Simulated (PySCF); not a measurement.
**Geometry relaxation of P$_{4}$**

P$_{4}$ (phosphorus tetramer), computed with PBE0-D3(BJ)/def2-SVP geometry optimisation, gas phase (PySCF 2.14.0).

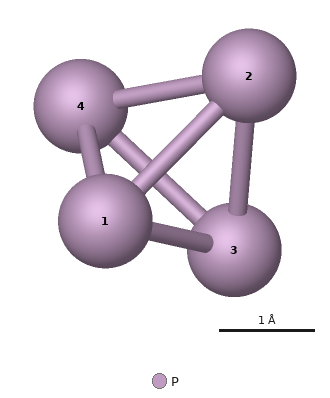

Fig. 1: The input geometry (ball-and-stick view, seen at a tilt; atoms are numbered from 1 in the order of the input).

### Summary

- outcome: converged
- total energy: −1364.533691 hartree
- dipole moment: 0.00 D
- point group: Td
- hardware: 1 CPU thread, shared host
- wall time: 5 s
- peak memory: 0.33 GiB

### Input
```
{"job": {"xc": "PBE0", "basis": "def2-SVP", "d3": "d3bj", "grid": 1, "shake": 0.01, "kind": "geom"}, "charge": 0, "multiplicity": 1}
P      1.243540    -0.199250    -0.520420
P     -0.472030     1.197510    -0.365250
P     -0.837140    -0.954260    -0.472170
P      0.103630    -0.069370     1.324830
```

The first line tells a small driver script what to run in PySCF; the rest is the geometry in Å.

Command:
```bash
OMP_NUM_THREADS=1 python <driver script> task.json out
```

### What the program printed
```
step   0  E = -1364.53314522  max force = 0.007382
step   1  E = -1364.53360066  max force = 0.002854
step   2  E = -1364.53368882  max force = 0.000190
step   3  E = -1364.53369063  max force = 0.000182
optimisation converged
```

### Trajectory as extended XYZ (Å, eV, eV/Å), 4 frames, from step=0 to step=3
```
4
Properties=species:S:1:pos:R:3:forces:R:3 step=0 energy=-37130.83815
P     1.2435   -0.1993   -0.5204   -0.1492   0.0811  -0.3796
P    -0.4720    1.1975   -0.3653    0.2313   0.2007  -0.1296
P    -0.8371   -0.9543   -0.4722    0.2288  -0.1339   0.1713
P     0.1036   -0.0694    1.3248   -0.3109  -0.1479   0.3379
4
Properties=species:S:1:pos:R:3:forces:R:3 step=1 energy=-37130.85055
P     1.2386   -0.1973   -0.5299   -0.0711   0.0279  -0.1467
P    -0.4617    1.2023   -0.3702    0.0953   0.0740  -0.0588
P    -0.8309   -0.9595   -0.4641    0.1003  -0.0449   0.0694
P     0.0919   -0.0709    1.3312   -0.1245  -0.0569   0.1362
4
Properties=species:S:1:pos:R:3:forces:R:3 step=2 energy=-37130.85294
P     1.2354   -0.1987   -0.5341    0.0021  -0.0092  -0.0007
P    -0.4528    1.2049   -0.3774    0.0008   0.0009  -0.0085
P    -0.8269   -0.9630   -0.4574    0.0015   0.0010  -0.0006
P     0.0823   -0.0686    1.3358   -0.0043   0.0073   0.0098
4
Properties=species:S:1:pos:R:3:forces:R:3 step=3 energy=-37130.85299
P     1.2358   -0.2020   -0.5320    0.0032  -0.0086   0.0079
P    -0.4504    1.2046   -0.3817    0.0000  -0.0030  -0.0065
P    -0.8273   -0.9632   -0.4557   -0.0036   0.0022  -0.0009
P     0.0799   -0.0647    1.3364    0.0004   0.0093  -0.0004
```

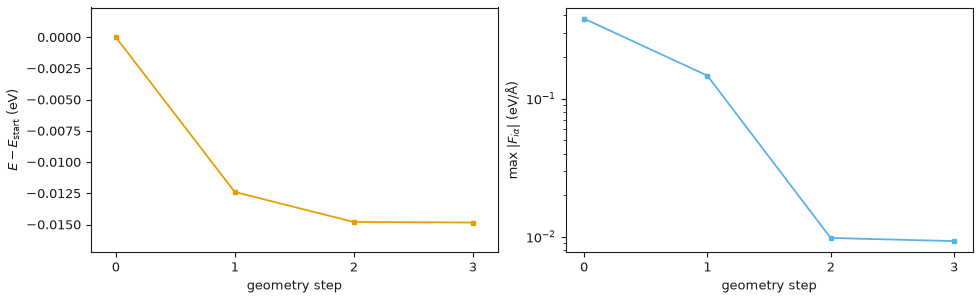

Fig. 2: Progress of the relaxation, step by step (steps are counted from 0).

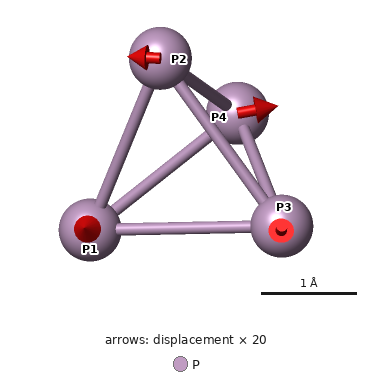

Fig. 3: The starting structure with the displacements as red arrows, magnified 20 times (ball-and-stick view, seen at a tilt). The two geometries are laid on each other by the best rigid fit. After 3 geometry steps the energy has fallen by 0.015 eV. The largest force component goes from 0.38 to 0.0093 eV/Å. The largest moves after the best rigid fit, 0.022 Å, are those of P1 and P4. Among the contacts that change: P1–P4 2.173 → 2.201 Å, P1–P2 2.218 → 2.201 Å, P2–P3 2.185 → 2.202 Å, P1–P3 2.214 → 2.200 Å. (Atoms are counted from 1 in the order of the input.)

Hardware used: one thread of Intel Xeon 6975P-C. The machine was shared with other jobs.
